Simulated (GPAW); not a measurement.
NH₃ (charge +1): property calculation

NH₃, charge +1, multiplicity 2, SMILES [NH3+], computed with PBE0/plane waves, UKS, scalar-relativistic datasets (GPAW 26.7.0).

The geometry comes from this level: GFN2-xTB.

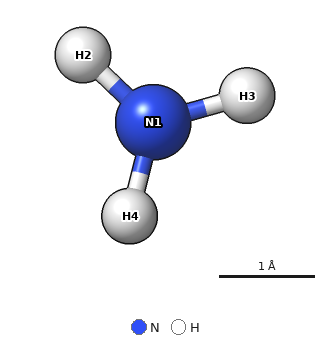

Fig. 1: The structure as given in the input (ball-and-stick view, seen on its broad side; atoms are numbered from 1 in the order of the input). Bond lengths as drawn: H–N 1.03 Å.

## Input (run.py)
```python
from ase.io import read
from gpaw import GPAW, PW

# Geometry
atoms = read('mol.xyz')
atoms.center(vacuum=4.5)
atoms.set_initial_magnetic_moments([1.0, 0.0, 0.0, 0.0])

# GPAW settings
gpaw_calc = GPAW(mode=PW(500),
                 occupations={'name': 'fermi-dirac', 'width': 0.01, 'fixmagmom': True},
                 charge=1,
                 xc='PBE0',
                 symmetry='off',
                 maxiter=100,
                 txt='-')
atoms.calc = gpaw_calc

energy = atoms.get_potential_energy()
print(f'Energy = {energy:.5f} eV')
forces = atoms.get_forces()
print('Forces (eV/Ang)')
for symbol, f in zip(atoms.symbols, forces):
    print(f'{symbol:2} {f[0]:9.4f} {f[1]:9.4f} {f[2]:9.4f}')
print('Moments:', atoms.get_magnetic_moments().round(3))
```

## File mol.xyz
```
4

N      0.000140    -0.000820    -0.000330
H      0.510700    -0.238750     0.859300
H     -0.995460    -0.239520    -0.089810
H      0.484620     0.479080    -0.769160
```

Command:
```bash
OMP_NUM_THREADS=1 python run.py
```

## The program's output
```
__  _  _
 | _ |_)|_||  |
 |__||  | ||/\| - 26.7.0

units:  Angstrom and eV
cores:  1
OpenMP: False

Versions:
  Python: 3.12.14
  ASE:    3.29.0
  Numpy:  2.5.5
  Scipy:  1.18.1
  Libxc:  7.0.0

Input parameters:
  mode=PW(ecut=500.0),
  charge=1,
  maxiter=100,
  occupations=Occupations(name='fermi-dirac', width=0.01, fixmagmom=True),
  symmetry=Symmetry(point_group=False, time_reversal=False),
  xc=XC(name='PBE0')

Diagonalizing LCAO Hamiltonian
Converting LCAO to pw mode
       .-------------------------.
      /|                         |
     / |                         |
    /  |                         |
   /   |                         |
  /    |                         |
 *     |                         |
 |     |                         |
 |     |                         |
 |     |           H             |
 |     |       H  NH             |
 |     |                         |
 |     |                         |
 |     .-------------------------.
 |    /                         /
 |   /                         /
 |  /                         /
 | /                         /
 |/                         /
 *-------------------------*

Atoms  # Å, Bohr magnetons
|   | symbol |        x |        y |        z |    initial magnetic moments |
|---|--------|----------|----------|----------|-----------------------------|
| 0 |      N | 5.495600 | 4.738700 | 5.268830 | ( 0.0000,  0.0000,  1.0000) |
| 1 |      H | 6.006160 | 4.500770 | 6.128460 | ( 0.0000,  0.0000,  0.0000) |
| 2 |      H | 4.500000 | 4.500000 | 5.179350 | ( 0.0000,  0.0000,  0.0000) |
| 3 |      H | 5.980080 | 5.218600 | 4.500000 | ( 0.0000,  0.0000,  0.0000) |

Unit cell  # Å
| periodic |         x |        y |         z |   lengths |    angles |
|----------|-----------|----------|-----------|-----------|-----------|
|       no | 10.506160 | 0.000000 |  0.000000 | 10.506160 | 90.000000 |
|       no |  0.000000 | 9.718600 |  0.000000 |  9.718600 | 90.000000 |
|       no |  0.000000 | 0.000000 | 10.628460 | 10.628460 | 90.000000 |

Number of symmetries: 1
Symmetry operations  # r_c * U_cc + t_c -> r_c
|   | kind |            matrix            |
|---|------|------------------------------|
| 0 |  E   |  1, 0, 0,  0, 1, 0,  0, 0, 1 |

BZ-sampling:
  Number of BZ points: 1
  Number of IBZ points: 1

  Monkhorst-Pack size: [1, 1, 1]
  Monkhorst-Pack shift: [0, 0, 0]

K-points  # in reciprocal-cell coordinates
|   |                                coordinates |     weight |
|---|--------------------------------------------|------------|
| 0 | (  0.00000000,   0.00000000,   0.00000000) | 1.00000000 |

Plane wave coefficients: 13806
Cutoff: 500.0 eV

Spin-components: 2 (collinear spins)
Bands:           7
Projectors:      14
Spin-degeneracy: 1
Datatype:        float64

  Storage: CPU
  Wave functions: 3_092_544 bytes (3_092_544 per core)
  Projectors: 4_638_816 bytes (4_638_816 per core)

Parallelization:
  kpt:    1
  domain: 1
  band:   1

Density:
  Valence electrons: 8.0
  Components: 2
  Grid points: [56 54 56]
  Charge: 1.0  # |e|

Potential:
  Grid points: [56 54 56]

species:
  N:
    name:    Nitrogen
    Z:       7.0
    valence: 5
    core:    2
    charge:  0.0  # [|e|]
    file:    N.PBE.gz
    compensation charges:
      type: gauss
      rc: 0.18  # [Å]
      lmax: 2
    cutoffs:
      filter: 1.11  # [Å]
      core: 0.96  # [Å]
    projectors
    | kind |    occ | energy [eV] | rcut [Å] |
    |------|--------|-------------|----------|
    |   2s |  2.000 |     -18.583 |    0.603 |
    |   2p |  3.000 |      -7.089 |    0.529 |
    |    s |        |       8.629 |    0.603 |
    |    p |        |      20.123 |    0.529 |
    |    d |        |       0.000 |    0.577 |

    Using partial waves for N as LCAO basis

  H:
    name:    Hydrogen
    Z:       1.0
    valence: 1
    core:    0
    charge:  0.0  # [|e|]
    file:    H.PBE.gz
    compensation charges:
      type: gauss
      rc: 0.15  # [Å]
      lmax: 2
    cutoffs:
      filter: 0.85  # [Å]
      core: 0.53  # [Å]
    projectors
    | kind |    occ | energy [eV] | rcut [Å] |
    |------|--------|-------------|----------|
    |   1s |  1.000 |      -6.494 |    0.476 |
    |    s |        |      20.717 |    0.476 |
    |    p |        |       0.000 |    0.476 |

    Using partial waves for H as LCAO basis

Reference energy: -1519.191991  # eV

eigensolver:
  PPCG
  Converge bands: occupied
  niter=2

density mixing:
  MSR1-Mixer
  Pratt-step length: 0.05
  Maximum mixing coefficient: 0.75
  Old densities: 10
  SVD Regularization: 0.005
  Good broyden scale: 1.0
  Trust region scale: 1.0
  Backstep threshold: 4.0
  History deletion threshold: 6.0
  Fourier metric: weight=20.0, sigma=0.015

occupation numbers:
  Fixed magnetic moment: 1.000
  Fermi-Dirac:
    width: 0.0100  # eV

poisson solver:
  ecut: 4000.0  # eV
  # using Gaussian-shaped compensation charge: e^(-alpha r^2)
  alpha: 0.1365339121211273   # bohr^-2
xc functional:
  name: HYB_GGA_XC_PBEH with 2 nearest neighbor stencil

Initialization done in: 4.209 s

convergence criteria:
- Maximum [total energy] change in last 3 cyles: 0.0005 eV / valence electron
- Maximum integral of absolute [dens]ity change: 0.0001 electrons / valence electron
- Maximum integral of absolute [eigenst]ate change: 4e-08 eV^2 / valence electron
maximum number of iterations: 100

IBZ(<points: 1, symmetries: 1>)
Occupied bands: 4
Transforming wave functions from IBZ to BZ: 0.020 seconds
Distributing wave functions and iFFT-ing to real space: 0.064 seconds
SCF iterations
|iter     |     time |      energy | eigst |  dens |  magmom |
|---------|----------|-------------|-------|-------|---------|
|iter:   1| 00:00:08 |  -63.520519 | +0.93 |       |  +1.0005|
|iter:   2| 00:00:13 |  -12.081253 | -0.51 | -0.34 |  +1.0005|
|iter:   3| 00:00:17 |   -9.626399 | -0.75 | -0.40 |  +1.0003|
|iter:   4| 00:00:21 |   -8.877850 | -0.59 | -0.66 |  +1.0001|
|iter:   5| 00:00:25 |   -9.009863 | -1.52 | -1.50 |  +1.0000|
|iter:   6| 00:00:30 |   -9.005272 | -2.96 | -1.52 |  +1.0000|
|iter:   7| 00:00:34 |   -9.004212 | -2.85 | -1.71 |  +1.0000|
|iter:   8| 00:00:38 |   -9.004922c| -3.60 | -2.71 |  +1.0000|
|iter:   9| 00:00:42 |   -9.004751c| -4.92 | -2.56 |  +1.0000|
|iter:  10| 00:00:46 |   -9.004673c| -4.73 | -2.80 |  +1.0000|
|iter:  11| 00:00:51 |   -9.004683c| -5.45 | -3.53 |  +1.0000|
|iter:  12| 00:00:56 |   -9.004684c| -6.74 | -4.43c|  +1.0000|
|iter:  13| 00:01:01 |   -9.004684c| -7.55c| -4.32c|  +1.0000|

Converged in 13 steps
SCF loop duration: 55.824 s (4.294 s/step)
Energy contributions relative to reference atoms: (reference = -1519.191991)

Energy contributions:
  Kinetic:           4.954432
  Coulomb:          -5.368683
  Zero:             -0.054082
  External:          0.000000
  Xc:               41.706537
  Entropy:          -0.000000
  Spinorbit:         0.000000
  Hybrid_Xc_Cc:       -27.935947
  Hybrid_Xc_Vc:        -1.465203
  Hybrid_Xc_Vv:       -20.841739
  ----------------------------
  Free energy:      -9.004684
  Extrapolated:     -9.004684

dipole moment: (5.496345, 4.739238, 5.269164)  # |e|*Ang

Total magnetic moment: (0.000000, 0.000000, 1.000000)

Local magnetic moments
|        x |        y |         z |
|----------|----------|-----------|
| 0.000000 | 0.000000 |  0.382945 |  # N    0
| 0.000000 | 0.000000 | -0.010385 |  # H    1
| 0.000000 | 0.000000 | -0.010395 |  # H    2
| 0.000000 | 0.000000 | -0.010384 |  # H    3

Fermi levels: -15.818, -22.975
Eigenvalues  # (at kpt = [0.000, 0.000, 0.000])
| band index |      eig [eV] | occ [0-1] |      eig [eV] | occ [0-1] |
|------------|---------------|-----------|---------------|-----------|
|          0 |       -35.061 |     1.000 |       -33.270 |     1.000 |
|          1 |       -23.951 |     1.000 |       -23.497 |     1.000 |
|          2 |       -23.948 |     1.000 |       -23.495 |     1.000 |
|          3 |       -19.699 |     1.000 |       -12.571 |     0.000 |
|          4 |        -6.311 |     0.000 |        -5.962 |     0.000 |
|          5 |        -3.992 |     0.000 |        -3.872 |     0.000 |
|          6 |        -3.975 |     0.000 |        -3.855 |     0.000 |

Gap: 7.128 eV
Transition (v -> c):
  (s=0, k=0, n=3, [0.00, 0.00, 0.00]) -> (s=1, k=0, n=3, [0.00, 0.00, 0.00])
No difference between direct/indirect transitions
vacuum-level: -2.081  # V
Energy = -9.00468 eV

Forces  # eV/Ang
|        x |        y |        z |
|----------|----------|----------|
| -0.02107 |  0.00014 |  0.02923 |  # N    0
| -0.03710 |  0.01281 | -0.06744 |  # H    1
|  0.08287 |  0.01238 |  0.00684 |  # H    2
| -0.03376 | -0.03936 |  0.05660 |  # H    3

Force computation time: 1.120  # s
Forces (eV/Ang)
N    -0.0211    0.0001    0.0292
H    -0.0371    0.0128   -0.0674
H     0.0829    0.0124    0.0068
H    -0.0338   -0.0394    0.0566
Moments: [ 0.383 -0.01  -0.01  -0.01 ]
```

## Summary

- outcome: converged
- energy relative to the program's reference atoms: −9.0047 eV
- largest force: 0.084 eV/Å
- hardware: 1 thread of Intel Xeon @ 2.70GHz, 189 GiB of memory available, shared host
- wall time: 63 s
- peak memory: 0.6 GiB
